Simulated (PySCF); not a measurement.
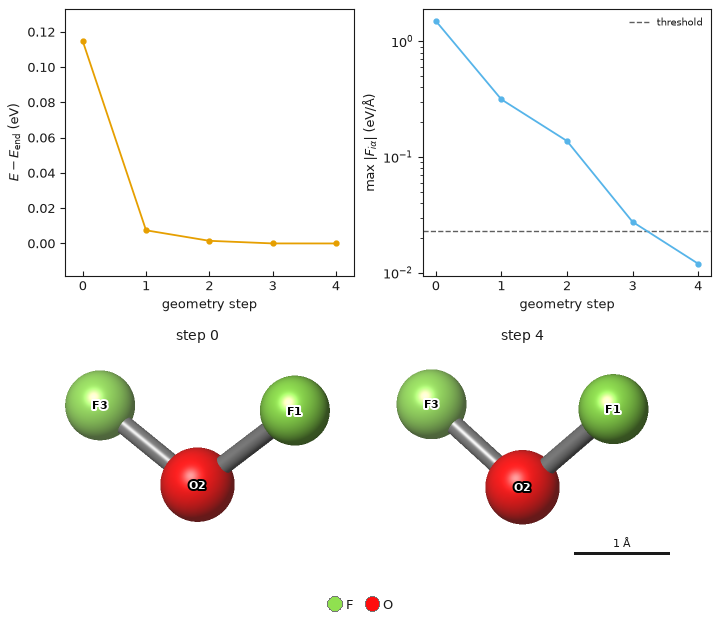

First and last geometry of a relaxation of OF$_{2}$, with the history of the run. A ball-and-stick model, seen at a tilt.

The start comes from MMFF94s.

The calculation used PBE0-D3(BJ)/def2-SVP geometry optimisation, gas phase (PySCF 2.14.0, density-fitted response routines). 

Did the run converge, and what did it change?

Answer. It converged. The largest moves after the best rigid fit, 0.077 Å, are those of F1 and F3. By element the largest moves are F 0.077 Å, O 0.027 Å. Among the contacts that change: F1–O2 1.416 → 1.379 Å. Among the angles between lasting bonds that change: F1–O2–F3 110.4° → 104.0°. The energy falls by 0.115 eV in 4 geometry steps. The largest force component goes from 1.5 to 0.012 eV/Å. The run took roughly 3 core-seconds on a shared host.
